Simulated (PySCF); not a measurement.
# NMR shielding calculation, with input and output: C₆H₁₁ClOSi

C₆H₁₁ClOSi, computed with GIAO PBE0/pcSseg-1 NMR shielding, non-relativistic, gas phase (PySCF 2.14.0).

The geometry comes from this level: GFN2-xTB. Figures and captions count atoms from 1; the log counts them from 0 in places.

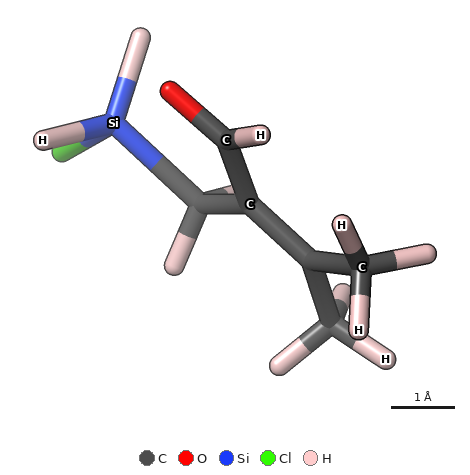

The structure as given in the input (stick view, seen at a tilt). Bond lengths as drawn: Cl–Si 2.08 Å, C–C 1.36 to 1.50 Å, C–H 1.08 to 1.10 Å, C–O 1.22 Å, C–Si 1.91 Å and H–Si 1.46 Å.

### Results in brief

- outcome: converged
- total energy: −1059.508744 hartree
- HOMO: −7.72 eV
- LUMO: −2.28 eV
- dipole moment: 7.40 D
- isotropic shielding, C: −6.2 to 166.7 ppm
- isotropic shielding, O: −219.6 ppm
- isotropic shielding, Si: 398.1 ppm
- isotropic shielding, Cl: 915.2 ppm
- isotropic shielding, H: 22.1 to 30.3 ppm
- hardware: 1 CPU thread, shared host
- wall time: 1.7 min
- peak memory: 1 GiB

### Input file
```
{"job": {"kind": "nmr", "xc": "PBE0", "basis": "pcSseg-1"}, "charge": 0, "multiplicity": 1}
C     -2.361752    -0.686542     0.817586
C     -1.260518     0.046479     0.127454
C     -1.703301     1.251565    -0.636731
C      0.053889    -0.286088     0.152697
C      0.574902    -1.437047     0.836840
O      1.764488    -1.705517     0.862363
C      1.094480     0.529556    -0.548829
Si     2.886107    -0.087786    -0.273629
Cl     3.905699     1.395413    -1.315334
H     -3.047408    -1.088721     0.070932
H     -2.019733    -1.499339     1.447955
H     -2.927596     0.012996     1.432998
H     -1.296563     2.155302    -0.181752
H     -1.327218     1.218420    -1.658529
H     -2.786425     1.330618    -0.659160
H     -0.126093    -2.107678     1.350316
H      1.017927     1.571741    -0.229162
H      0.885135     0.538610    -1.622130
H      3.407860     0.121920     1.070674
H      3.260971    -1.263223    -1.047593
```

The first line tells a small driver script what to run in PySCF; the rest is the geometry in Å.

Command:
```bash
OMP_NUM_THREADS=1 python <driver script> task.json out
```

### What the program printed
```
coarse grid: 17672 points
cycle   1  E = -1059.3188198193  dE =  1.158e+00  |g| = 7.653e-01  |ddm| = 4.172e+00
cycle   2  E = -1058.9989414912  dE =  3.199e-01  |g| = 1.485e+00  |ddm| = 2.492e+00
cycle   3  E = -1059.4308707692  dE = -4.319e-01  |g| = 2.453e-01  |ddm| = 1.952e+00
cycle   4  E = -1059.4445282324  dE = -1.366e-02  |g| = 6.364e-02  |ddm| = 3.215e-01
cycle   5  E = -1059.4453194252  dE = -7.912e-04  |g| = 3.166e-02  |ddm| = 9.879e-02
cycle   6  E = -1059.4455603109  dE = -2.409e-04  |g| = 8.252e-03  |ddm| = 3.370e-02
cycle   7  E = -1059.4455752811  dE = -1.497e-05  |g| = 2.811e-03  |ddm| = 9.368e-03
cycle   8  E = -1059.4455770128  dE = -1.732e-06  |g| = 6.481e-04  |ddm| = 3.292e-03
final grid: 161224 points
cycle   9  E = -1059.5087089233  dE = -5.593e-05  |g| = 1.288e-02  |ddm| = 4.843e-02
cycle  10  E = -1059.5086244696  dE =  8.445e-05  |g| = 2.406e-02  |ddm| = 3.407e-02
cycle  11  E = -1059.5087414458  dE = -1.170e-04  |g| = 3.531e-03  |ddm| = 2.548e-02
cycle  12  E = -1059.5087440661  dE = -2.620e-06  |g| = 3.969e-04  |ddm| = 3.750e-03
cycle  13  E = -1059.5087440904  dE = -2.426e-08  |g| = 2.221e-04  |ddm| = 6.290e-04
cycle  14  E = -1059.5087441020  dE = -1.158e-08  |g| = 6.330e-05  |ddm| = 2.612e-04
cycle  15  E = -1059.5087441029  dE = -9.388e-10  |g| = 1.927e-05  |ddm| = 8.027e-05
```

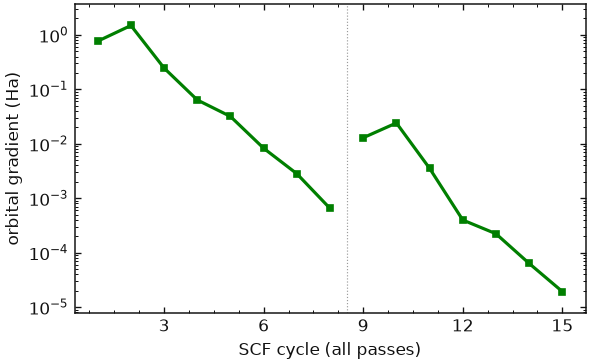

Convergence of the self-consistent field: orbital gradient against the SCF cycle. The dotted line marks the change from a coarse to the final integration grid. The first 8 cycles use a coarse grid, the final grid takes over at cycle 9, and the field converges after 15 cycles in all.

```
converged SCF energy = -1059.5087441029

GIAO shielding tensors (ppm)
atom      isotropic    diamagn.    paramagn.     s11        s22        s33       span
  0 C      164.347     247.855     -83.508    145.984    163.355    183.703     37.719
  1 C       11.146     264.264    -253.117   -106.286    -18.466    158.191    264.477
  2 C      159.016     249.528     -90.512    149.546    150.058    177.444     27.898
  3 C       45.236     263.657    -218.421    -36.666     34.010    138.365    175.031
  4 C       -6.173     251.048    -257.221    -89.970    -30.707    102.157    192.127
  5 O     -219.560     402.972    -622.532   -661.776   -332.537    335.634    997.410
  6 C      166.699     252.608     -85.909    150.966    160.319    188.811     37.845
  7 Si     398.070     874.594    -476.523    372.321    375.574    446.316     73.995
  8 Cl     915.190    1147.140    -231.950    851.823    904.671    989.077    137.254
  9 H       29.641      28.774       0.866     25.951     27.470     35.501      9.550
 10 H       28.729      31.461      -2.732     23.343     28.499     34.345     11.003
 11 H       29.676      28.882       0.794     25.701     28.127     35.201      9.501
 12 H       29.431      30.926      -1.495     25.234     28.632     34.426      9.192
 13 H       29.418      31.359      -1.941     24.821     29.504     33.929      9.108
 14 H       29.879      30.072      -0.193     25.361     29.438     34.836      9.476
 15 H       22.102      32.022      -9.921     18.918     22.156     25.232      6.314
 16 H       30.331      32.853      -2.521     24.719     31.928     34.347      9.628
 17 H       30.201      32.337      -2.135     24.831     31.240     34.533      9.702
 18 H       26.080      27.855      -1.775     20.888     26.505     30.848      9.960
 19 H       26.003      27.745      -1.742     20.778     26.320     30.911     10.132
```

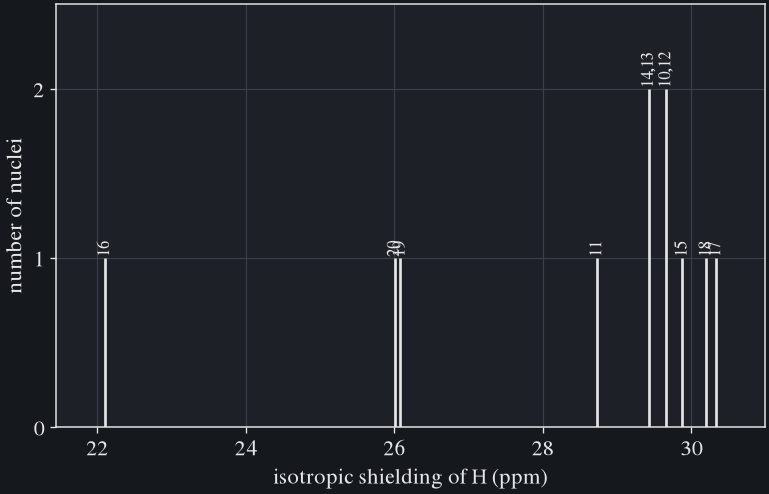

Isotropic shieldings of the hydrogen nuclei in this fixed geometry, labelled by atom number; shielding grows to the right, so chemical shift grows to the left. The least shielded is H16 (22.1 ppm), the most shielded H17 (30.3 ppm).

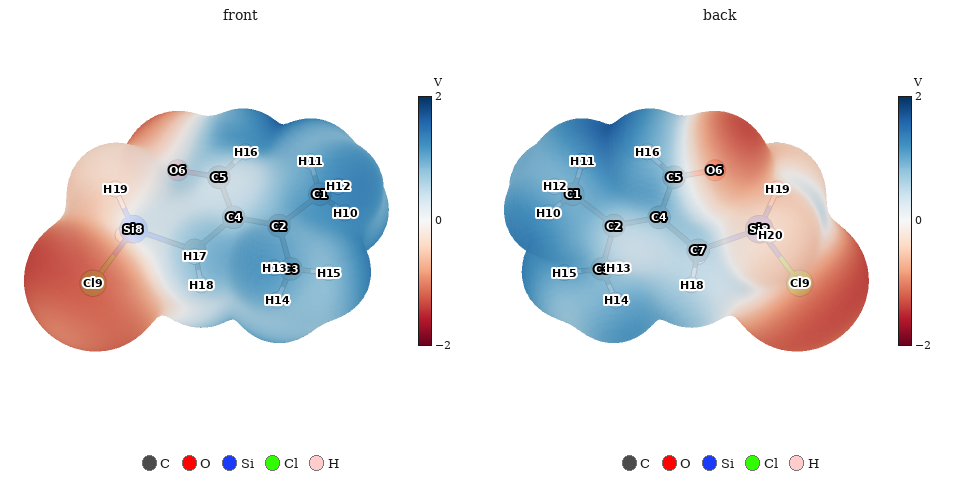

The molecular electrostatic potential painted on the density surface at 0.002 e/bohr³, seen at a tilt and from behind; the colour scale runs from red (negative) to blue (positive).

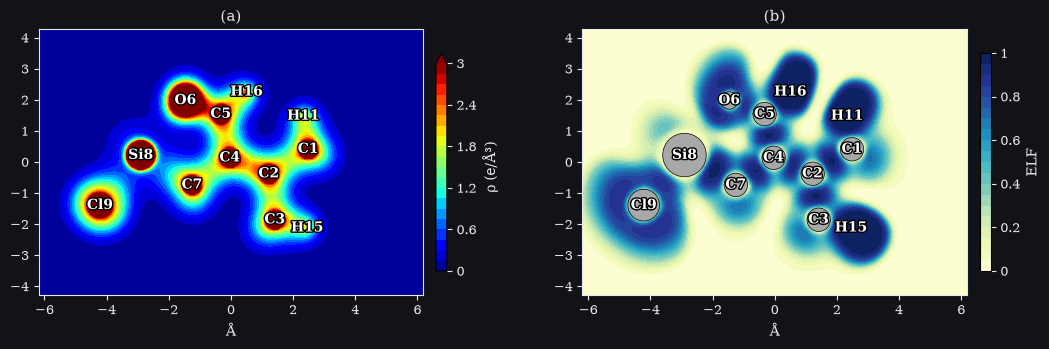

(a) electron density; (b) electron localisation function on the plane of atoms C2, C4 and C5. Grey discs, where drawn, cover atomic cores. The section cuts through C, O, Si, Cl and H sites. C–O (1.22 Å): ρ at the midpoint is about 3.2 e/Å³; the ELF peaks at about 0.90 between the atoms (a multiple bond by its length, whose ELF region spreads away from the axis). C–C (1.36 Å): ρ is about 2.2 e/Å³ halfway; the ELF peaks at about 0.95 between the atoms; a multiple bond by its length, whose ELF region spreads away from the axis. Si–Cl (2.08 Å): ρ at the midpoint is about 0.86 e/Å³; the ELF peaks at about 0.90 between the atoms, which marks a shared but strongly polarised pair.

Hardware used: one thread of Intel Xeon at 2.7 GHz. The machine was shared with other jobs.
